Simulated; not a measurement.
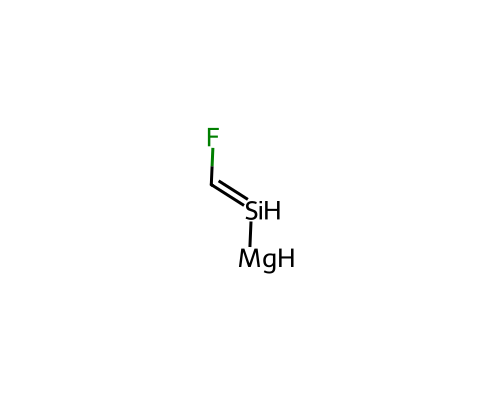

(Drawn from a calculation with the program.)

> Give its SMILES.

F/C=[SiH]/[MgH]

> Give the formula, hydrogens included.

CH3FMgSi.

> An optimisation with PBE0-D4/def2-TZVP gave a structure of which point group?

Cs.

The PBE0-D4/def2-TZVP relaxation behind this (7 atoms in its input) needed 60 s of wall time on 2 threads of Intel Xeon Platinum 8259CL. The host was shared, so the time is rough. The program was a development build.
